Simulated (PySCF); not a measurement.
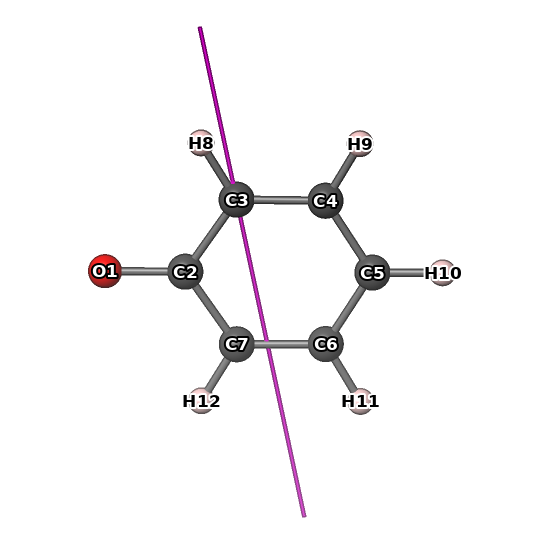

A line through the centre of mass is drawn in. Atoms fade into the background with distance from the viewer. State: charge −1, singlet. The geometry was computed by an optimisation with PBE0-D3(BJ)/def2-SVP. No frequency run is at hand to confirm it as a minimum.

> Is the line a proper rotation axis of the structure, and of what order?

No. The point group is C2v, with 1 C2 axis and 2 mirror planes, and this line isn't one of its proper axes.

The PBE0-D3(BJ)/def2-SVP geometry optimisation behind this (12 atoms in its input) needed 28 s on one thread (processor not recorded).
